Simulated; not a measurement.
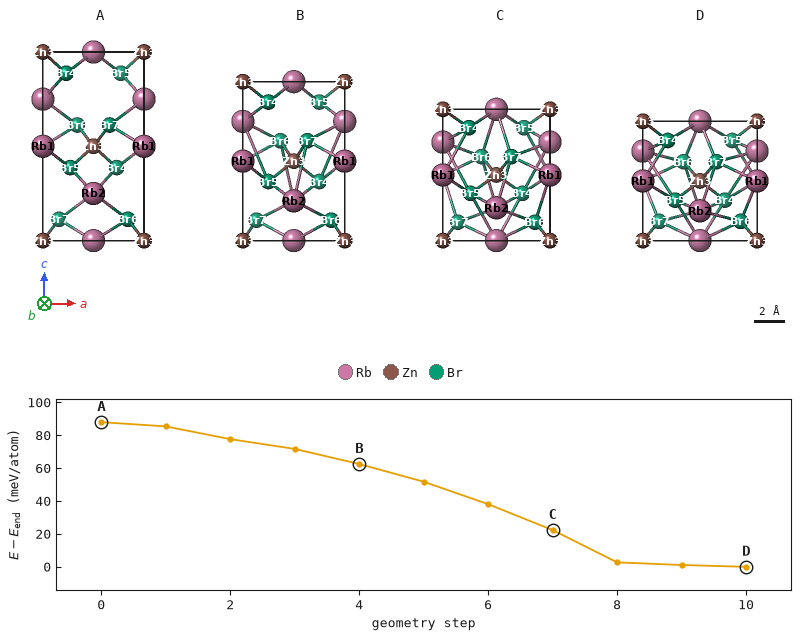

Frames of a relaxation of solid Rb2ZnBr4 (built on the Al2ZnS4-82 type type), marked on the history of the run. A ball-and-stick model of the conventional cell (2 times the calculation's cell), seen along the b axis. Lengths and directions refer to the drawn axes.

Computed with an electronic-structure code, DFT, r2SCAN+rVV10, plane waves, PAW. (plane-wave cutoff 500 eV; k-point mesh 6 × 6 × 6; occupations fermi dirac; smearing width 0.03 eV; no spin polarisation; cell and atoms relaxed; force threshold 0.01 eV/Å; at most 120 steps)

Describe the path.

The run was cut off at its time limit before the relaxation converged, so the last structure is only a point on the way. The largest moves relative to the cell, 0.42 Å, are those of Br4, Br5, Br6 and Br7. Br6 goes along [1 −1 3]. Rb and Zn stay in place. The drawn cell changes as follows: a = b 6.885 → 7.773 Å (+12.9 %), c 12.839 → 8.124 Å (−36.7 %); the volume changes by −19.4 %. Some distances before and after: Rb1–Br4 5.332 → 3.418 Å, Rb2–Br4 5.134 → 4.147 Å, Rb1–Br4 (another image) 3.326 → 3.770 Å, Rb2–Br4 (another image) 3.334 → 3.329 Å. New bonds form, among them: Rb1–Br4 (5.33 → 3.42 Å), Rb1–Br5 (5.33 → 3.42 Å), Rb1–Br6 (5.33 → 3.42 Å), Rb1–Br7 (5.33 → 3.42 Å). Among the angles between lasting bonds that change: Br4–Rb2–Br5 116.2° → 154.9°, Rb1–Br4–Rb2 89.9° → 76.0°, Br4–Rb2–Br6 106.2° → 92.7°. The space group stays I-4 (No. 82). Over 10 geometry steps the energy falls by 88.0 meV per atom. The largest force component goes from 0.058 to 0.076 eV/Å. Pressure: −0.01 GPa at the start and 0.08 GPa at the end. From step 0 to 4: Br atoms move most (0.29 Å), volume −14.5 %, energy −25.5 meV per atom. From step 4 to 7: Br atoms move most (0.13 Å), volume −8.6 %, energy −40.2 meV per atom. From step 7 to 10: Br atoms move most (0.26 Å), volume +3.3 %, energy −22.3 meV per atom.

| step | E − E(0), meV/atom | largest force component, eV/Å | pressure, GPa | volume, Å³/atom |
| --- | --- | --- | --- | --- |
| 0 | 0.00 | 0.0579 | -0.01 | 43.470 |
| 1 | -2.58 | 0.0422 | -0.11 | 42.757 |
| 2 | -10.35 | 0.0662 | -0.24 | 40.228 |
| 3 | -16.30 | 0.1021 | -0.14 | 38.312 |
| 4 | -25.48 | 0.0448 | 0.07 | 37.147 |
| 5 | -36.25 | 0.0565 | 0.21 | 36.039 |
| 6 | -49.90 | 0.0591 | 0.44 | 34.905 |
| 7 | -65.69 | 0.0874 | 0.57 | 33.941 |
| 8 | -85.31 | 0.0644 | 0.25 | 33.913 |
| 9 | -86.92 | 0.1419 | 0.73 | 33.278 |
| 10 | -88.02 | 0.0763 | 0.08 | 35.058 |

Timing: the r2SCAN+rVV10 relaxation behind this (7 atoms in its input) was stopped at its time limit after 7.7 min of wall time on 4 threads of Arm Neoverse V1, with a peak memory of 2.1 GiB. Command: `dft run input.yaml --threads 4 --pin off --max-ram 4608MiB --backend cpu --events-out ev --progress --plain --runs-dir out`. The host was shared, and the program was a development build.
